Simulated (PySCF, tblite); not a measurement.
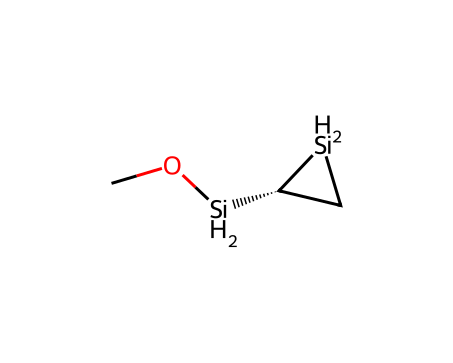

A structural formula.

Write the SMILES.

Answer. CO[SiH2][C@H]1C[SiH2]1

What is the molecular formula?

Answer. C3H10OSi2.

An optimisation with GFN2-xTB gave a structure of which point group?

Answer. C1.

More results for the same structure follow; atom numbers are the same in all pictures, views and colours differ. The computed structure is the end point of a GFN2-xTB optimisation. A GFN2-xTB frequency run at this geometry shows a minimum.

**Geometry**

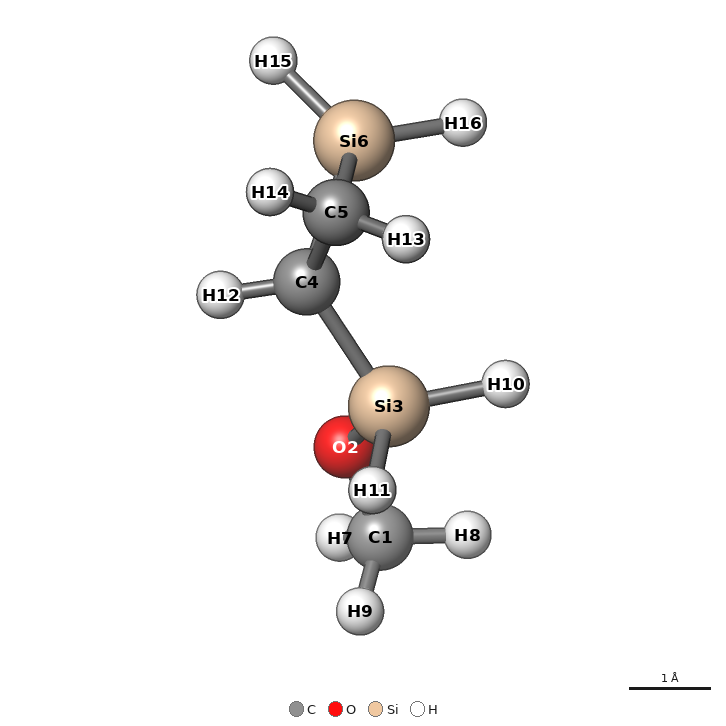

Atoms carry their numbers in the input. A GFN2-xTB frequency run at this geometry shows a minimum.

Give the bond lengths.

```json
{"bond": "C1–O2", "length (Å)": "1.391", "order": "single"}
{"bond": "C1–H7", "length (Å)": "1.091", "order": "single"}
{"bond": "C1–H8", "length (Å)": "1.093", "order": "single"}
{"bond": "C1–H9", "length (Å)": "1.093", "order": "single"}
{"bond": "O2–Si3", "length (Å)": "1.625", "order": "single"}
{"bond": "Si3–C4", "length (Å)": "1.868", "order": "single"}
{"bond": "Si3–H10", "length (Å)": "1.471", "order": "single"}
{"bond": "Si3–H11", "length (Å)": "1.472", "order": "single"}
{"bond": "C4–C5", "length (Å)": "1.539", "order": "single"}
{"bond": "C4–Si6", "length (Å)": "1.890", "order": "single"}
{"bond": "C4–H12", "length (Å)": "1.085", "order": "single"}
{"bond": "C5–Si6", "length (Å)": "1.876", "order": "single"}
{"bond": "C5–H13", "length (Å)": "1.081", "order": "single"}
{"bond": "C5–H14", "length (Å)": "1.082", "order": "single"}
{"bond": "Si6–H15", "length (Å)": "1.454", "order": "single"}
{"bond": "Si6–H16", "length (Å)": "1.452", "order": "single"}
```

**NMR shielding**

The questions are on isotropic NMR shieldings of the H atoms. A GFN2-xTB frequency run at this geometry shows a minimum. Properties computed with GIAO PBE0/pcSseg-1 NMR shielding, non-relativistic, gas phase (PySCF 2.14.0).

Give the isotropic NMR shieldings of the H atoms atom by atom.

| atom | σ (ppm) |
| --- | --- |
| H7 | 27.69 |
| H8 | 28.08 |
| H9 | 27.94 |
| H10 | 27.32 |
| H11 | 26.54 |
| H12 | 31.50 |
| H13 | 31.56 |
| H14 | 31.09 |
| H15 | 29.01 |
| H16 | 29.25 |

**Electronic properties**

A GFN2-xTB frequency run at this geometry shows a minimum. Method: PBE0/pcSseg-1, gas phase (PySCF 2.14.0).

What is the HOMO–LUMO gap?

Answer. 7.12 eV.

What is the dipole moment?

Answer. 0.43 D.

What is the HOMO energy (Kohn–Sham orbital)?

Answer. −6.85 eV.

**Ring current**

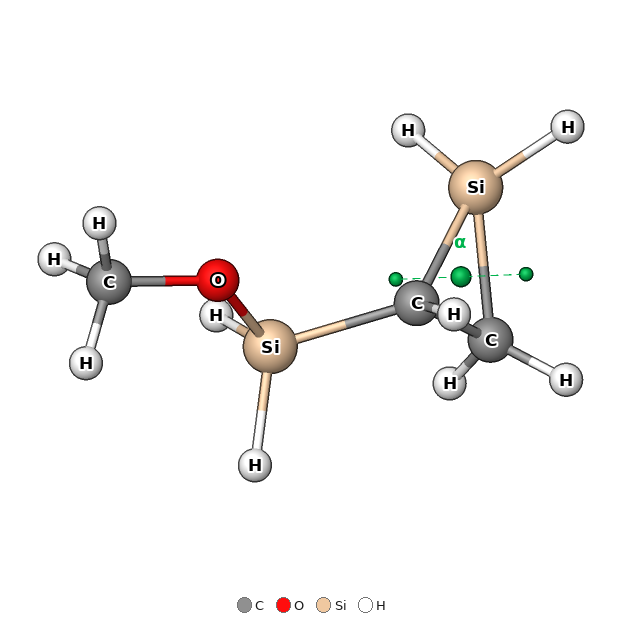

The small points mark where nucleus-independent chemical shifts (NICS) were computed: at the centre of each lettered ring and 1 Å above and below it. A GFN2-xTB frequency run at this geometry shows a minimum. Level of theory: GIAO PBE0/pcSseg-1 NMR shielding, non-relativistic, gas phase (PySCF 2.14.0).

Give NICS(0), NICS(1) and the out-of-plane component NICS(1)zz for each ring (means of the two sides).

| ring | members | NICS(0) | NICS(1) | NICS(1)zz |
| --- | --- | --- | --- | --- |
| α | C2Si | −28.9 | −8.4 | −17.3 |

Values in ppm.

The geometry is semi-empirical. Around Si such bond lengths and angles can be off by a tenth of an ångström or more and by several degrees, and values that hang on the shape move with them.

Wall times with 16 atoms in the input: PBE0/pcSseg-1 NMR shielding in PySCF, 82 s, on one thread of Intel Xeon at 2.5 GHz. The hosts were shared with other jobs, which can slow a run.
